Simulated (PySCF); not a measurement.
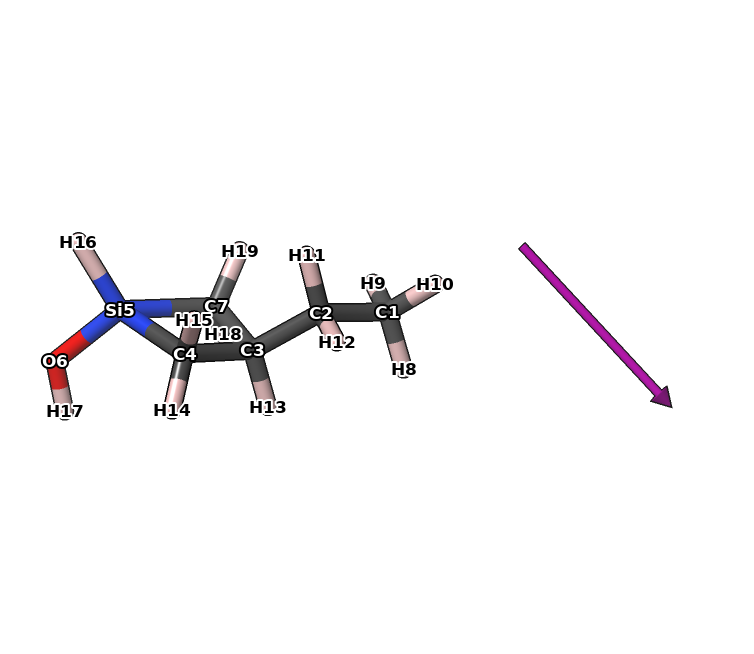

The arrow beside the molecule shows the direction of the dipole moment, from the negative to the positive end (its length means nothing). The computed structure is the end point of a GFN2-xTB optimisation. No frequency run is at hand to confirm it as a minimum. Method: PBE0/pcSseg-1, gas phase (PySCF 2.14.0).

Estimate the dipole moment.

Answer. 1.50 D; it points from the side of H16 to the side of H8 (the outermost atoms at the two ends).

The geometry is semi-empirical. Around Si such bond lengths and angles can be off by a tenth of an ångström or more and by several degrees, and values that hang on the shape move with them.

Cost: the PBE0/pcSseg-1 NMR shielding run behind this (19 atoms in its input) needed 51 s of wall time on one thread of Arm Neoverse N1, with a peak memory of 0.84 GiB. The host was shared with other jobs, which can slow a run.
